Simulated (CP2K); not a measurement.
# CH7BSi (SMILES B[SiH2]C): GFN2-xTB

Aim: the vertical ionisation energy of CH7BSi at GFN2-xTB, from 2 runs. 

Program for the calculation: CP2K 2026.2.

1 further run of the same task is left out (it didn't finish).

## Step 1: The molecule

The species is CH7BSi (10 atoms), meant as a singlet with charge 0. SMILES: `B[SiH2]C`. Geometry: relaxed at GFN2-xTB.

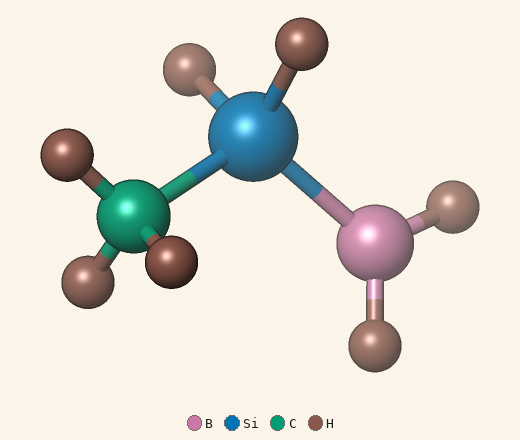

The structure, seen from a chosen angle (boron pink, silicon blue, carbon teal, hydrogen brown).

## Step 2: Energy and gradient at GFN2-xTB

molecule.inp

```
&GLOBAL
   PROJECT_NAME molecule
   RUN_TYPE ENERGY_FORCE
   PRINT_LEVEL MEDIUM
&END
&FORCE_EVAL
   METHOD QS
   &DFT
      CHARGE 0
      MULTIPLICITY 1
      ! Quickstep
      &QS
         METHOD XTB
         EPS_DEFAULT 1.0E-10
         &XTB
            GFN_TYPE TBLITE
            &TBLITE
               METHOD GFN2
            &END
            CHECK_ATOMIC_CHARGES F
         &END
      &END
      ! isolated system
      &POISSON
         PERIODIC NONE
         POISSON_SOLVER ANALYTIC
      &END
      ! SCF settings
      &SCF
         SCF_GUESS ATOMIC
         EPS_SCF 1.0E-06
         MAX_SCF 150
         ADDED_MOS 8
         &DIAGONALIZATION
            ALGORITHM STANDARD
         &END
         &MIXING
            METHOD DIRECT_P_MIXING
            ALPHA 0.4
         &END
      &END
      ! extra output
      &PRINT
         &MOMENTS
            PERIODIC F
            REFERENCE COM
            MAX_MOMENT 1
         &END
         &MO ON
            ENERGIES T
            OCCUPATION_NUMBERS T
            NDIGITS 6
            &EACH
               QS_SCF 0
            &END
            ADD_LAST NUMERIC
         &END
         &HIRSHFELD OFF
         &END
      &END
   &END
   ! atoms, cell and kinds
   &SUBSYS
      &CELL
         ABC [angstrom] 11.3 11.4 11.4
         PERIODIC NONE
      &END
      &COORD
         B     -1.269670     0.479590    -1.245030
         Si     0.223490     0.676900     0.009260
         C      0.703610    -0.951290     0.880210
         H     -1.788410    -0.548980    -1.451590
         H     -1.688490     1.401930    -1.830910
         H     -0.044760     1.647610     1.091580
         H      1.460670     1.169920    -0.632910
         H      1.006220    -1.708340     0.161270
         H      1.528490    -0.810570     1.571900
         H     -0.131150    -1.356780     1.446210
      &END
      &TOPOLOGY
         &CENTER_COORDINATES
         &END
      &END
   &END
   &PRINT
      &FORCES ON
      &END
   &END
&END
```

Started as:

```
$ OMP_NUM_THREADS=1 cp2k.psmp -i molecule.inp > molecule.out 2>&1
```

Log:

```text
CP2K| version string:                                       CP2K version 2026.2
[...]
 GLOBAL| Method name                                                        CP2K
[...]
 GLOBAL| Run type                                                   ENERGY_FORCE
[...]
                             - Atoms:                                         10
[...]
                             - Spherical basis functions:                     24
[...]
 Number of electrons:                                                         18
[...]
  *** SCF run converged in    14 steps ***
[...]
  Fermi energy:                                                -0.31924607136932
[...]
 TB_DIPOLE| Moment [Debye]         -0.27726127       0.34956891      -0.34071647
 TB_DIPOLE| Derivative [a.u.]       0.00000000       0.00000000       0.00000000
[...]
 ENERGY| Total FORCE_EVAL ( QS ) energy [hartree]             -8.631362529406664
 FORCES| Atomic forces [hartree/bohr]
 FORCES|   Atom     x               y               z               |f|
 FORCES|      1  3.24895157E-06  2.97731626E-05  2.85410751E-05   4.13713653E-05
 FORCES|      2 -9.08127405E-05 -8.73845403E-05 -6.68243641E-05   1.42648194E-04
 FORCES|      3  4.97675592E-05  3.80838934E-05  2.65163239E-05   6.80463689E-05
 FORCES|      4 -2.49401324E-06  2.32513778E-05 -3.16208307E-05   3.93284071E-05
 FORCES|      5  2.17567711E-05  5.96149422E-06  6.92476328E-06   2.35976450E-05
 FORCES|      6  4.21061229E-07 -3.79836244E-06  3.33460197E-06   5.07192470E-06
 FORCES|      7  2.52512032E-06 -3.14114625E-06  8.38888067E-06   9.30679060E-06
 FORCES|      8 -9.01494840E-06 -1.23661658E-05 -6.52333887E-06   1.66356635E-05
 FORCES|      9  3.87864318E-05  1.91433169E-05  1.61395322E-05   4.61664204E-05
 FORCES|     10 -1.41841930E-05 -9.52303014E-06  1.51233565E-05   2.28165586E-05
 FORCES| Sum    -9.19098510E-17  6.27007669E-17  4.85587048E-17
 FORCES| Total atomic force                                       1.21395036E-16
[...]
```

Wall time 0.45 s (1 thread of Arm Neoverse N1, shared host); peak memory 0.14 GiB.

## Step 3: The doublet cation

gas.inp

```
&GLOBAL
  PROJECT_NAME gas
  RUN_TYPE ENERGY_FORCE
  PRINT_LEVEL MEDIUM
&END GLOBAL

&FORCE_EVAL
  METHOD QUICKSTEP
  &DFT
    CHARGE 1
    MULTIPLICITY 2
    LSD T
    &QS
      METHOD XTB
      EPS_DEFAULT 1.0E-10
      &XTB
        GFN_TYPE TBLITE
        &TBLITE
          METHOD GFN2
        &END TBLITE
        CHECK_ATOMIC_CHARGES F
      &END XTB
    &END QS
    &POISSON
      PERIODIC NONE
      POISSON_SOLVER ANALYTIC
    &END POISSON
    &SCF
      SCF_GUESS ATOMIC
      EPS_SCF 1.0E-06
      MAX_SCF 150
      ADDED_MOS 2
      &DIAGONALIZATION
        ALGORITHM STANDARD
      &END DIAGONALIZATION
      &MIXING
        METHOD DIRECT_P_MIXING
        ALPHA 0.4
      &END MIXING
      &SMEAR ON
        METHOD FERMI_DIRAC
        ELECTRONIC_TEMPERATURE [K] 300
      &END SMEAR
    &END SCF
    &PRINT
      &MOMENTS
        PERIODIC F
        REFERENCE COM
        MAX_MOMENT 1
      &END MOMENTS
      &MO ON
        ENERGIES T
        OCCUPATION_NUMBERS T
        NDIGITS 6
        &EACH
          QS_SCF 0
        &END EACH
        ADD_LAST NUMERIC
      &END MO
      &HIRSHFELD OFF
      &END HIRSHFELD
    &END PRINT
  &END DFT
  &SUBSYS
    &CELL
      ABC 11.3 11.4 11.4
      PERIODIC NONE
    &END CELL
    &COORD
      B     -1.269670     0.479590    -1.245030
      Si     0.223490     0.676900     0.009260
      C      0.703610    -0.951290     0.880210
      H     -1.788410    -0.548980    -1.451590
      H     -1.688490     1.401930    -1.830910
      H     -0.044760     1.647610     1.091580
      H      1.460670     1.169920    -0.632910
      H      1.006220    -1.708340     0.161270
      H      1.528490    -0.810570     1.571900
      H     -0.131150    -1.356780     1.446210
    &END COORD
    &TOPOLOGY
      &CENTER_COORDINATES
      &END CENTER_COORDINATES
    &END TOPOLOGY
  &END SUBSYS
  &PRINT
    &FORCES ON
    &END FORCES
  &END PRINT
&END FORCE_EVAL
```

Started as:

```
$ OMP_NUM_THREADS=1 cp2k.psmp -i gas.inp -o gas.out
```

Log:

```text
CP2K| version string:                                       CP2K version 2026.2
[...]
 GLOBAL| Method name                                                        CP2K
[...]
 GLOBAL| Run type                                                   ENERGY_FORCE
[...]
                             - Atoms:                                         10
[...]
                             - Spherical basis functions:                     24
[...]
 Number of electrons:                                                          9
[...]
  *** SCF run converged in    27 steps ***
[...]
  Fermi energy:                                                -0.60685306916338
[...]
 TB_DIPOLE| Moment [Debye]         -0.73862586       0.43109470      -0.77449891
 TB_DIPOLE| Derivative [a.u.]       0.00000000       0.00000000       0.00000000
[...]
 ENERGY| Total FORCE_EVAL ( QS ) energy [hartree]             -8.142486193461997
 FORCES| Atomic forces [hartree/bohr]
 FORCES|   Atom     x               y               z               |f|
 FORCES|      1 -2.14354980E-02 -6.20678677E-03 -1.71876452E-02   2.81677107E-02
 FORCES|      2  2.97527773E-02  1.01078613E-02  2.34602094E-02   3.92145132E-02
 FORCES|      3 -1.03981050E-02 -1.14224706E-02 -5.99716098E-03   1.65698329E-02
 FORCES|      4  5.74511296E-03 -2.55787891E-04  5.05981661E-03   7.65986256E-03
 FORCES|      5  7.22626507E-03  2.23004939E-03  5.74641715E-03   9.49807019E-03
 FORCES|      6 -7.65755178E-03  2.33079091E-03 -3.58879660E-03   8.77212326E-03
 FORCES|      7 -4.11611889E-03  1.21124329E-03 -7.75793385E-03   8.86538677E-03
 FORCES|      8  8.91440270E-04 -2.71797255E-03 -7.01421103E-04   2.94517098E-03
 FORCES|      9  1.16687647E-03  6.81841220E-03 -7.98530534E-04   6.96347590E-03
 FORCES|     10 -1.17519845E-03 -2.09533927E-03  1.76504511E-03   2.98109414E-03
 FORCES| Sum     7.37257477E-17 -3.72965547E-17  6.74373751E-17
 FORCES| Total atomic force                                       1.06650450E-16
[...]
```

Wall time 0.55 s (1 thread of Arm Neoverse N1, shared host); peak memory 0.14 GiB.

## Step 4: What came out

At GFN2-xTB:

| quantity | value |
| --- | --- |
| singlet CH7BSi: total energy | -8.63136 Eh |
| singlet CH7BSi: dipole moment (from atomic charges alone) | 0.56 D |
| singlet CH7BSi: HOMO energy | -10.21 eV |
| singlet CH7BSi: LUMO energy | -7.79 eV |
| singlet CH7BSi: HOMO–LUMO gap | 2.42 eV |
| singlet CH7BSi: largest force on an atom | 0.007 eV/Å |
| doublet cation: total energy | -8.14249 Eh |
| doublet cation: HOMO energy (highest over α and β) | -16.64 eV |
| doublet cation: LUMO energy (lowest over α and β) | -16.39 eV |
| doublet cation: largest force on an atom | 2.016 eV/Å |
| vertical ionisation energy (to the doublet cation) | 13.303 eV |

What this shows: The vertical ionisation energy comes to 13.30 eV (307 kcal/mol). No empirical shift is applied, and without it xTB methods put this difference several eV too high. The dipole (singlet CH7BSi) comes from point charges on the atoms alone, without atomic dipoles, so it is partial.
